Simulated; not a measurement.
# MgScC2N2: one candidate of a structure search, part 3 of 3

The task: take a trial cell of MgScC2N2 to zero force and stress.

DFT PBE, scalar-relativistic, plane waves, PAW.

## 5. Another rough relaxation

The end of the coarse run is made exact in the group found at a tolerance of 0.06 Å and reduced to its primitive cell. The moments had died out, so spin is switched off.

Input file input.yaml:

```yaml
crystal:
  lattice:
    - [3.3736815684, 0.0, 0.0]
    - [-1.6520842102, 3.7592431464, 0.0]
    - [-0.0494623884, -2.0447628093, 5.4700650197]
  atoms:
    - { symbol: Mg, position: [0.5, 0.0, 0.5] }
    - { symbol: Sc, position: [0.0, 0.0, 0.0] }
    - { symbol: C, position: [0.7857616173, 0.5743611112, 0.2040417543] }
    - { symbol: C, position: [0.2142383827, 0.4256388888, 0.7959582457] }
    - { symbol: "N", position: [0.6404122154, 0.2831208764, 0.2644484331] }
    - { symbol: "N", position: [0.3595877846, 0.7168791236, 0.7355515669] }
basis:
  ecutwfc: 420
kpoints:
  mp_grid: { grid: [6, 6, 4] }
hamiltonian:
  xc: pbe
scf:
  occupations: { method: gaussian, width: 0.1 }
  lower_state_search: "off"
output:
  forces: true
  stress: true
  eigenvalues: true
relax:
  adjacent_minimum: "off"
  f_tol: 0.04
  max_steps: 70
  cell: { stress_tol: 0.4 }
```

Started as:

```
dft run input.yaml --threads 1 --pin off --max-ram 2560MiB --backend cpu --events-out ev --progress --plain --runs-dir out
```

The log of the run (excerpt; [...] marks lines left out):

```text
[...]
relax step   3: F+E_penalty+E_count = -5330.91224472 eV  Δ(F+E_penalty+E_count) = -4.850e-4 eV  max|allowed force component| = 2.340e-2 eV/Å  Δτ_max = 0.0000 Å  P = -0.039 GPa  Ω = 69.513 Å³  stress off target by 1.29e-1 GPa  SCF on the basis re-selected at this cell (its energy is not [...]
SCF converged after 4 iterations
Free energy (F): -5330.912245 eV
[...]
E sigma→0 (E₀):  -5330.907529 eV
[...]
  atoms:
    - { symbol: Mg, position: [0.5, 5.551115123125783e-17, 0.5] }
    - { symbol: Sc, position: [0.0, 0.0, 0.0] }
    - { symbol: C, position: [0.7874547834692369, 0.5735832844531308, 0.20435158449236668] }
    - { symbol: C, position: [0.21254521653076322, 0.42641671554686916, 0.7956484155076331] }
    - { symbol: N, position: [0.6402253173420711, 0.2822843588855931, 0.2638098559044938] }
    - { symbol: N, position: [0.3597746826579289, 0.717715641114407, 0.7361901440955062] }
```

It took 8 s on 1 thread of AMD EPYC 9R45 (Zen 5), shared host; peak memory 0.49 GiB.

## 6. Final relaxation

The end of the coarse run is made exact in the group found at a tolerance of 0.06 Å and reduced to its primitive cell.

Input file input.yaml:

```yaml
crystal:
  lattice:
    - [3.7656233903, -1.6994913243, 0.0]
    - [3.7656233903, 1.6994913243, 0.0]
    - [-2.0768817598, 0.0, 5.4310457684]
  atoms:
    - { symbol: Mg, position: [0.5, 0.5, 0.5] }
    - { symbol: Sc, position: [0.0, 0.0, 0.0] }
    - { symbol: C, position: [0.7867916422, 0.7867916422, 0.2043515845] }
    - { symbol: C, position: [0.2132083578, 0.2132083578, 0.7956484155] }
    - { symbol: "N", position: [0.6411421794, 0.6411421794, 0.2638098559] }
    - { symbol: "N", position: [0.3588578206, 0.3588578206, 0.7361901441] }
basis:
  ecutwfc: 420
kpoints:
  mp_grid: { grid: [12, 12, 8] }
hamiltonian:
  xc: pbe
scf:
  occupations: { method: gaussian, width: 0.1 }
output:
  forces: true
  stress: true
  eigenvalues: true
  write_density: true
  write_potential: true
  elf: true
  volumetric_format: npy
relax:
  adjacent_minimum: "off"
  f_tol: 0.01
  max_steps: 80
  cell: { stress_tol: 0.05 }
```

Started as:

```
dft run input.yaml --threads 1 --pin off --max-ram 2560MiB --backend cpu --events-out ev --progress --plain --runs-dir out
```

The log of the run:

```text
Warning: RAYON_NUM_THREADS=1 ignored (pool sized by the plan → 1); use --threads N
Engine: dft, x86_64-unknown-linux-gnu
Pseudopotentials: kind: paw
Pseudopotential: Mg, paw, valence charge 10, recommended cutoff 420 eV (normal), Mg.paw
Pseudopotential: Sc, paw, valence charge 11, recommended cutoff 420 eV (normal), Sc.paw
Pseudopotential: C, paw, valence charge 4, recommended cutoff 420 eV (normal), C.paw
Pseudopotential: N, paw, valence charge 5, recommended cutoff 420 eV (normal), N.paw
Functional definition: PBE
  parameter kappa = 0.804
  parameter beta = 0.06672455060314922
  exchange = pbe_x(kappa = kappa, mu = beta*pi^2/3)
  correlation = pbe_c(beta = beta)
Crystal: 6 atoms, lattice volume = 69.514 Å³
Basis set: ecut = 420 eV, 1347 PW (Γ), exchange–correlation on 60×60×80 points (8 copies of the dense FFT grid, shifted against one another)
Bands: 26, of which v1, the nominal top of the filled ones, is band 20 counted from 1 (19 counted from 0)
Symmetry: 4 space group operations
Space group: C2/m (ITA 12), of the structure as read, at distance tolerance 4.1e-5 Å
k-points: 320 of 1152
Non-local potential: Mg, projectors of the file, l = 0: 3, l = 1: 2, l = 2: 1
Non-local potential: Sc, projectors of the file, l = 0: 3, l = 1: 2, l = 2: 3, l = 3: 1
Non-local potential: C, projectors of the file, l = 0: 2, l = 1: 2, l = 2: 1
Non-local potential: N, projectors of the file, l = 0: 2, l = 1: 2, l = 2: 1
PAW form: soft (Blöchl's): semilocal exchange-correlation on the pseudo side does not see the compensation charge
PAW one-centre angular grid: Mg, 110 points (default); XC on 64 Gauss nodes
PAW one-centre angular grid: Sc, 590 points (default); XC on 64 Gauss nodes
PAW one-centre angular grid: C, 110 points (default); XC on 64 Gauss nodes
PAW one-centre angular grid: N, 110 points (default); XC on 64 Gauss nodes
Initial density: superposition of atomic densities (neutral atoms: chi_scale 0, normalization atom), corrected by the library's trained network
Initial wavefunctions: pseudopotential atomic-orbital guess
Functional: x = pbe(κ = 0.804, μ = 0.2195149727645171), c = pbe(β = 0.06672455060314922)
SCF iter   1: F=—  HF=-5330.957484 eV  |F-HF|=—  |Δ(HF+E_count)|=         —  Δρ=1.36e-2  dr2=1.85e-1  ethr=1.77e-3  ⟨swp⟩=5.6  Hψ=36494  notcnv=0
preconditioner: auto → Kerker (q_TF=auto, 2.478 Å⁻¹)  [metal: Δε(μ)=0.003 eV  Ē_g=10.534 eV  σ=0.100 eV  W_gap=0.02  n_scr=20 (ndim 8)  ℏωp=21.4 eV  f_vac=0.000  D(μ)=1.33/eV (n_scr^D=6)]
SCF iter   2: F=—  HF=-5330.923773 eV  |F-HF|=—  |Δ(HF+E_count)|=   3.37e-2  Δρ=5.20e-3  dr2=2.37e-2  ethr=4.75e-4  ⟨swp⟩=2.3  Hψ=14060  notcnv=0  defer=379
SCF iter   3: F=—  HF=-5330.920250 eV  |F-HF|=—  |Δ(HF+E_count)|=   3.52e-3  Δρ=2.60e-3  dr2=7.93e-3  ethr=6.08e-5  ⟨swp⟩=1.8  Hψ=9231  notcnv=0  defer=379
SCF iter   4: F=—  HF=-5330.918787 eV  |F-HF|=—  |Δ(HF+E_count)|=   1.46e-3  Δρ=1.06e-3  dr2=1.02e-3  ethr=2.03e-5  ⟨swp⟩=2.0  Hψ=10995  notcnv=0  defer=379
SCF iter   5: F=—  HF=-5330.918654 eV  |F-HF|=—  |Δ(HF+E_count)|=   1.33e-4  Δρ=3.54e-4  dr2=8.92e-5  ethr=2.61e-6  ⟨swp⟩=2.1  Hψ=11001  notcnv=0  defer=379
SCF iter   6: F=—  HF=-5330.918634 eV  |F-HF|=—  |Δ(HF+E_count)|=   2.00e-5  Δρ=9.50e-5  dr2=5.93e-6  ethr=2.29e-7  ⟨swp⟩=2.0  Hψ=11372  notcnv=0  defer=379
SCF iter   7: F=—  HF=-5330.918634 eV  |F-HF|=—  |Δ(HF+E_count)|=   3.13e-8  Δρ=2.38e-5  dr2=5.37e-7  ethr=1.52e-8  ⟨swp⟩=2.0  Hψ=14099  notcnv=0  defer=379
SCF iter   8: F=-5330.918634 eV  HF=-5330.918634 eV  |F-HF|=1.83e-8  |Δ(HF+E_count)|=   8.15e-9  Δρ=9.21e-6  dr2=6.22e-8  ethr=2.56e-10  ⟨swp⟩=13.1  Hψ=59644  notcnv=0
SCF 1 converged in 8 iterations: F = -5330.918634 eV  dr2 = 6.22e-8
relax step   1: F+E_penalty+E_count = -5330.91863391 eV  Δ(F+E_penalty+E_count) = +0.000e0 eV  max|allowed force component| = 4.239e-2 eV/Å  Δτ_max = 0.0000 Å  P = -0.059 GPa  Ω = 69.514 Å³  (8 SCF iters, dr2 threshold 1.00e-7 eV, accepted)
Crystal: 6 atoms, lattice volume = 69.436 Å³
Basis set: ecut = 420 eV, 1345 PW (Γ), exchange–correlation on 60×60×80 points (8 copies of the dense FFT grid, shifted against one another)
Initial density: handed on by an earlier stage of this run
Initial wavefunctions: those handed on with the density
iter 1 solved again at ethr=1.55e-6 eV; its pass at ethr=3.10e-3 eV (dr2=6.03e-4 eV) is discarded
SCF iter   1: F=—  HF=-5330.919472 eV  |F-HF|=—  |Δ(HF+E_count)|=         —  Δρ=8.79e-4  dr2=5.36e-4  ethr=1.55e-6  ⟨swp⟩=2.0  Hψ=44177  notcnv=0
preconditioner: auto → Kerker (q_TF=auto, 2.478 Å⁻¹)  [metal: Δε(μ)=0.012 eV  Ē_g=10.558 eV  σ=0.100 eV  W_gap=0.07  n_scr=20 (ndim 8)  ℏωp=21.4 eV  f_vac=0.000  D(μ)=1.24/eV (n_scr^D=6)]
SCF iter   2: F=—  HF=-5330.919398 eV  |F-HF|=—  |Δ(HF+E_count)|=   7.38e-5  Δρ=4.36e-4  dr2=1.32e-4  ethr=1.37e-6  ⟨swp⟩=1.9  Hψ=9144  notcnv=0
SCF iter   3: F=—  HF=-5330.919345 eV  |F-HF|=—  |Δ(HF+E_count)|=   5.25e-5  Δρ=1.75e-4  dr2=3.78e-5  ethr=3.38e-7  ⟨swp⟩=2.5  Hψ=11591  notcnv=0
SCF iter   4: F=—  HF=-5330.919339 eV  |F-HF|=—  |Δ(HF+E_count)|=   6.59e-6  Δρ=5.50e-5  dr2=3.74e-6  ethr=9.69e-8  ⟨swp⟩=2.1  Hψ=10873  notcnv=0
SCF iter   5: F=—  HF=-5330.919338 eV  |F-HF|=—  |Δ(HF+E_count)|=   6.51e-7  Δρ=2.21e-5  dr2=6.04e-7  ethr=9.58e-9  ⟨swp⟩=2.2  Hψ=11990  notcnv=0
SCF iter   6: F=-5330.919338 eV  HF=-5330.919338 eV  |F-HF|=1.58e-8  |Δ(HF+E_count)|=   1.14e-7  Δρ=6.36e-6  dr2=4.81e-8  ethr=5.31e-10  ⟨swp⟩=10.0  Hψ=58167  notcnv=0
SCF 2 converged in 6 iterations: F = -5330.919338 eV  dr2 = 4.81e-8
relax step   2: F+E_penalty+E_count = -5330.91933802 eV  Δ(F+E_penalty+E_count) = -7.041e-4 eV  max|allowed force component| = 1.634e-2 eV/Å  Δτ_max = 0.0044 Å  P = +0.077 GPa  Ω = 69.436 Å³  energy of the carried Pulay correction = +1.920e-4 eV  (6 SCF iters, dr2 threshold 2.07e-7 eV, accepted)
Crystal: 6 atoms, lattice volume = 69.438 Å³
iter 1 solved again at ethr=1.59e-7 eV; its pass at ethr=3.10e-3 eV (dr2=6.18e-5 eV) is discarded
SCF iter   1: F=—  HF=-5330.919432 eV  |F-HF|=—  |Δ(HF+E_count)|=         —  Δρ=3.03e-4  dr2=5.44e-5  ethr=1.59e-7  ⟨swp⟩=2.0  Hψ=41752  notcnv=0
preconditioner: auto → Kerker (q_TF=auto, 2.478 Å⁻¹)  [metal: Δε(μ)=0.011 eV  Ē_g=10.562 eV  σ=0.100 eV  W_gap=0.06  n_scr=20 (ndim 8)  ℏωp=21.4 eV  f_vac=0.000  D(μ)=1.24/eV (n_scr^D=6)]
SCF iter   2: F=—  HF=-5330.919395 eV  |F-HF|=—  |Δ(HF+E_count)|=   3.70e-5  Δρ=1.47e-4  dr2=1.27e-5  ethr=1.39e-7  ⟨swp⟩=2.1  Hψ=9924  notcnv=0
SCF iter   3: F=—  HF=-5330.919393 eV  |F-HF|=—  |Δ(HF+E_count)|=   2.01e-6  Δρ=4.79e-5  dr2=2.95e-6  ethr=3.25e-8  ⟨swp⟩=2.1  Hψ=10743  notcnv=0
SCF iter   4: F=—  HF=-5330.919392 eV  |F-HF|=—  |Δ(HF+E_count)|=   5.06e-7  Δρ=1.71e-5  dr2=3.92e-7  ethr=7.58e-9  ⟨swp⟩=2.3  Hψ=10860  notcnv=0
SCF iter   5: F=-5330.919392 eV  HF=-5330.919392 eV  |F-HF|=3.96e-8  |Δ(HF+E_count)|=   8.40e-8  Δρ=7.03e-6  dr2=5.83e-8  ethr=2.55e-10  ⟨swp⟩=8.5  Hψ=48715  notcnv=0
SCF 3 converged in 5 iterations: F = -5330.919392 eV  dr2 = 5.83e-8
relax step   3: F+E_penalty+E_count = -5330.91939200 eV  Δ(F+E_penalty+E_count) = -5.398e-5 eV  max|allowed force component| = 6.188e-3 eV/Å  Δτ_max = 0.0017 Å  P = +0.019 GPa  Ω = 69.438 Å³  energy of the carried Pulay correction = +1.859e-4 eV  (5 SCF iters, dr2 threshold 9.93e-8 eV, accepted)
Initial wavefunctions: pseudopotential atomic-orbital guess (no wavefunctions were taken with the density)
iter 1 solved again at ethr=5.52e-8 eV; its pass at ethr=3.10e-3 eV (dr2=2.15e-5 eV) is discarded
SCF iter   1: F=—  HF=-5330.919262 eV  |F-HF|=—  |Δ(HF+E_count)|=         —  Δρ=2.01e-5  dr2=8.04e-8  ethr=5.52e-8  ⟨swp⟩=3.4  Hψ=58375  notcnv=0
preconditioner: auto → Kerker (q_TF=auto, 2.478 Å⁻¹)  [metal: Δε(μ)=0.011 eV  Ē_g=10.564 eV  σ=0.100 eV  W_gap=0.06  n_scr=20 (ndim 8)  ℏωp=21.4 eV  f_vac=0.000  D(μ)=1.24/eV (n_scr^D=6)]
SCF iter   2: F=—  HF=-5330.919233 eV  |F-HF|=—  |Δ(HF+E_count)|=   2.83e-5  Δρ=1.05e-5  dr2=2.95e-8  ethr=2.06e-10  ⟨swp⟩=2.4  Hψ=14740  notcnv=0
SCF iter   3: F=—  HF=-5330.919234 eV  |F-HF|=—  |Δ(HF+E_count)|=   1.43e-7  Δρ=2.34e-6  dr2=8.57e-9  ethr=7.57e-11  ⟨swp⟩=2.6  Hψ=11877  notcnv=0
SCF iter   4: F=—  HF=-5330.919234 eV  |F-HF|=—  |Δ(HF+E_count)|=   1.98e-9  Δρ=1.21e-6  dr2=1.14e-9  ethr=2.20e-11  ⟨swp⟩=2.1  Hψ=10684  notcnv=0
SCF iter   5: F=—  HF=-5330.919234 eV  |F-HF|=—  |Δ(HF+E_count)|=   1.07e-9  Δρ=4.67e-7  dr2=1.86e-10  ethr=2.92e-12  ⟨swp⟩=2.0  Hψ=12128  notcnv=0
SCF iter   6: F=-5330.919234 eV  HF=-5330.919234 eV  |F-HF|=2.73e-12  |Δ(HF+E_count)|=  5.46e-12  Δρ=8.39e-8  dr2=3.22e-12  ethr=1.00e-12  ⟨swp⟩=6.0  Hψ=37013  notcnv=0
SCF 4 converged in 6 iterations: F = -5330.919234 eV  dr2 = 3.22e-12
relax step   4: F+E_penalty+E_count = -5330.91923355 eV  Δ(F+E_penalty+E_count) = +1.585e-4 eV  max|allowed force component| = 6.192e-3 eV/Å  Δτ_max = 0.0000 Å  P = +0.016 GPa  Ω = 69.438 Å³  stress off target by 2.90e-2 GPa  SCF on the basis re-selected at this cell (its energy is not comparable with the rows above)  (6 SCF iters)
basis re-selected at this cell: Δ(F+E_penalty+E_count) = +1.585e-4 eV, ΔP = -0.003 GPa vs the last step (what re-selecting the basis moved, of the pressure what is left beyond the Pulay correction that the steps carried, after the strain that the cell walked since its last selection, with what the two solves' SCF thresholds leave and, on support functions, any second-order correction that the steps lacked; it is no measure of the basis error at this ecutwfc). This SCF's stress stands 2.90e-2 GPa from its target on what of the cell is left free (relax.cell.stress_tol is 5.00e-2 GPa) and its largest allowed force component is 6.19e-3 eV/Å (relax.f_tol is 1.00e-2 eV/Å): within both
SCF converged after 6 iterations
Free energy (F): -5330.919234 eV
Harris-Foulkes:  -5330.919234 eV  (|F-HF|=2.73e-12)
Internal energy: -5330.913035 eV  (E = F + TS)
E sigma→0 (E₀):  -5330.916134 eV
Entropy (-TS):   -0.006199 eV (-1.033 meV/atom)
Fermi energy:    9.653673 eV
--- Per-component energies (eV) ---
  E_band       = -493.251191
  E_kinetic    = 774.540218
  E_local      = -2954.510448  (includes V_loc(G=0)·N_el)
  E_nonlocal   = 324.554353
  E_hartree    = 996.829188
  E_xc         = -349.068832
  E_vxc        = -437.515439  (∫ρ·V_xc dr)
  E_paw        = -1699.769868  (= ΣΔE_a)
  E_vpaw       = -193.978471  (= ΣTr[D̂ρ^β])
  E_aug_tail   = 0.000217  (compensation charges beyond the density's cutoff)
  E_ewald      = -2423.487862
  E_smearing   = -0.006199  (= −TS)
  E_closure    = -0.000000  (closes the sum)
  Σ components = -5330.919234   (vs F -5330.919234, Δ=0.00e0)
--- Forces (eV/Å), atoms counted from 1 ---
  atom   1  Mg     0.00000000     0.00000000    -0.00000000
  atom   2  Sc     0.00000000     0.00000000     0.00000000
  atom   3  C      0.00196867    -0.00000000    -0.00423900
  atom   4  C     -0.00196867     0.00000000     0.00423900
  atom   5  N      0.00270067     0.00000000     0.00619243
  atom   6  N     -0.00270067    -0.00000000    -0.00619243
  max |Σ_I F_I| component: 0.00e0 eV/Å
--- Stress (GPa, compression-positive) ---
       -0.006673       0.000000       0.003421
        0.000000       0.026065       0.000000
        0.003420       0.000000       0.028624
  P = ⅓ Tr σ = 0.0160 GPa (0.160 kbar)
--- Band table (eV; the first three rows and the last of 320) ---
  k-point 0: bands = ["-66.7171", "-40.1206", "-33.5191", "-33.4898", "-33.4120", "-18.9491", "-18.7711", "-18.6411", "-9.9248", "-9.1892", "0.4371", "1.3715", "1.8292", "2.0831", "3.6387", "3.8732", "4.9085", "5.3925", "8.7335", "9.1337", "11.2297", "11.2439", "11.5086", "11.6628", "13.0386", "14.4703"]
  k-point 1: bands = ["-66.7171", "-40.1206", "-33.5191", "-33.4898", "-33.4120", "-18.9494", "-18.7711", "-18.6411", "-9.9005", "-9.2170", "0.4513", "1.3007", "1.9214", "2.1154", "3.6666", "3.8456", "4.8674", "5.3159", "8.7635", "9.1121", "11.1997", "11.2992", "11.5146", "11.7352", "13.0586", "14.4633"]
  k-point 2: bands = ["-66.7171", "-40.1206", "-33.5191", "-33.4898", "-33.4119", "-18.9501", "-18.7711", "-18.6413", "-9.8319", "-9.2940", "0.4839", "1.1924", "2.0232", "2.2654", "3.7431", "3.7759", "4.7603", "5.1243", "8.8348", "9.0624", "11.1260", "11.4354", "11.5538", "11.9086", "13.1003", "14.3727"]
  k-point 319: bands = ["-66.7171", "-40.1183", "-33.5196", "-33.4900", "-33.4127", "-18.9622", "-18.7775", "-18.6788", "-9.6494", "-9.2300", "-0.8671", "-0.0650", "2.5556", "3.5974", "3.9762", "4.3037", "5.0862", "5.1672", "8.9271", "10.5768", "11.6650", "11.7817", "11.8275", "12.1391", "12.6262", "13.7823"]
--- Relaxed structure (3 steps of the walk, 3 accepted, 1 SCFs on fresh bases) ---
  F+E_penalty+E_count = -5330.91923355 eV   max|allowed force component| = 6.192e-3 eV/Å   (the final SCF, on the basis selected at the relaxed cell)
  cell:  # Å, volume = 69.4381 Å³
    - [3.754978408048072, -1.7002261007905366, -0.005139748262714409]
    - [3.754978408048072, 1.7002261007905366, -0.005139748262714409]
    - [-2.078423559916121, 0.0, 5.441024123303266]
  atoms:
    - { symbol: Mg, position: [0.5000000000000001, 0.5000000000000001, 0.5] }
    - { symbol: Sc, position: [-2.399341932950461e-21, -2.399341932950461e-21, -7.346839692639297e-40] }
    - { symbol: C, position: [0.7869957121517455, 0.7869957121517455, 0.20345348268236219] }
    - { symbol: C, position: [0.2130042878482547, 0.2130042878482547, 0.7965465173176376] }
    - { symbol: N, position: [0.6412912469907428, 0.6412912469907428, 0.26361026089259865] }
    - { symbol: N, position: [0.3587087530092572, 0.3587087530092572, 0.7363897391074011] }
```

Wall time 44 s (1 thread of AMD EPYC 9R45 (Zen 5), shared host); peak memory 0.79 GiB.

The steps of the relaxation:

| step | energy from step 1 (eV/cell) | largest force component (eV/Å) | pressure (GPa) | volume (Å³) |
| --- | --- | --- | --- | --- |
| 1 | 0.0000 | 0.0424 | -0.06 | 69.51 |
| 2 | -0.0007 | 0.0163 | 0.08 | 69.44 |
| 3 | -0.0008 | 0.0062 | 0.02 | 69.44 |
| 4 | -0.0006 | 0.0062 | 0.02 | 69.44 |

Step 1 is the start. Step 4 repeats the geometry before it on a plane-wave basis chosen anew for that cell, so its energy need not be comparable with the rows above.

Lengths and angles in the start's conventional setting:

|  | before | after | change |
| --- | --- | --- | --- |
| a (Å) | 7.531 | 7.510 | -0.3 % |
| b (Å) | 3.399 | 3.400 | 0.0 % |
| c (Å) | 5.815 | 5.824 | +0.2 % |
| β (°) | 110.93 | 110.98 | +0.1 % |
| volume (Å³/atom) | 11.59 | 11.57 | -0.1 % |
| shortest distance (Å) | 1.262 | 1.263 | 0.0 % |
| space group (0.01 Å) | C2/m | C2/m | same |

The run keeps the 4 symmetry operations of the start, so it could not have lowered the symmetry.

Axes a, b and c in the maps are those of this run's conventional cell (a, b, c = 7.510, 3.400, 5.824 Å).

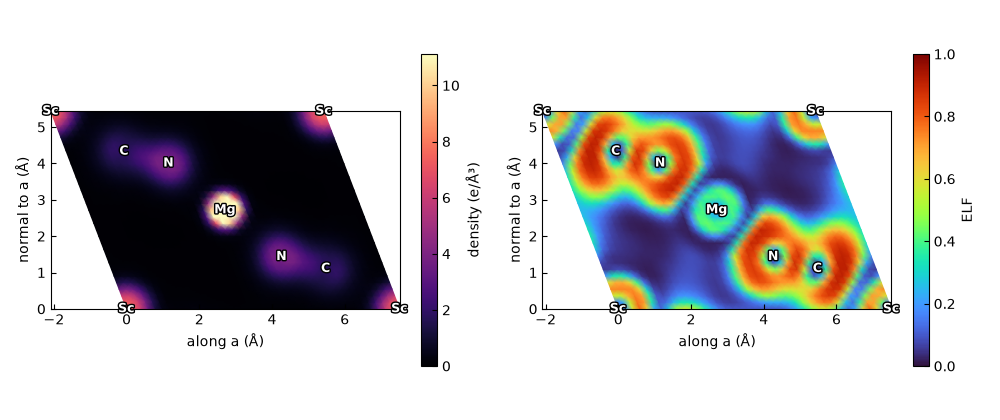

Density (left) and ELF (right) in a lattice plane of the grid's cell (edges 7.51 and 5.82 Å, at 0.000 of the third edge), which holds Mg and Sc and C and N. Only atoms in the plane are labelled; the density scale stops at 11.12 e/Å³. Both are smooth fields of the valence electrons: close to the nuclei they are not physical.

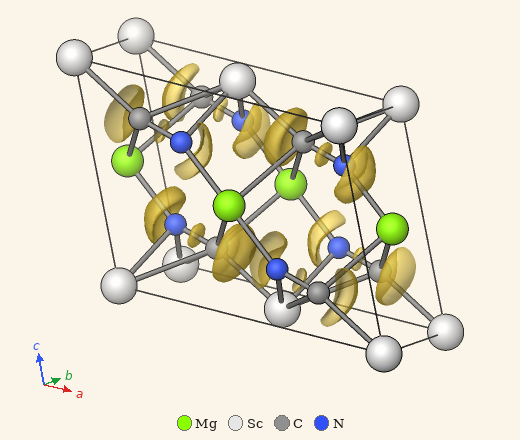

Surface of ELF = 0.84, drawn in one cell.

Maxima of ELF outside the ion cores: 0.91 in the shell around C, 0.6 Å from C; 0.90 on the N–Mg line, 0.7 Å from N; 0.88 on the N–C line, 0.6 Å from N.

## 7. Summary of results

This closing draws on all 3 parts. Changes of volume or cell count from the first structure of part 1.

| quantity | value |
| --- | --- |
| symmetry at the end (tolerance 0.05 Å) | space group C2/m (No. 12) |
| conventional cell | a = 7.510 Å, b = 3.400 Å, c = 5.824 Å, α = 90.00°, β = 110.98°, γ = 90.00° |
| volume | 11.57 Å³/atom |
| energy over the elements (uncorrected; H, N, O, F and Cl as molecules) | -0.23 eV/atom |
| gap on the mesh | none (metal) |

What this shows: The symmetry goes from space group P-1 (No. 2) to space group C2/m (No. 12), and the volume per atom shrinks by 47.5 % from the first guess. It lies below the elements, which doesn't yet make it stable: competing phases were not computed in this session. No finished test with a distortion of lower symmetry is shown, so the end may be a saddle point. Some metallic runs here have no spin polarisation while others do; where cell and settings agree, the difference is what magnetism gains. Other magnetic orders were not searched.
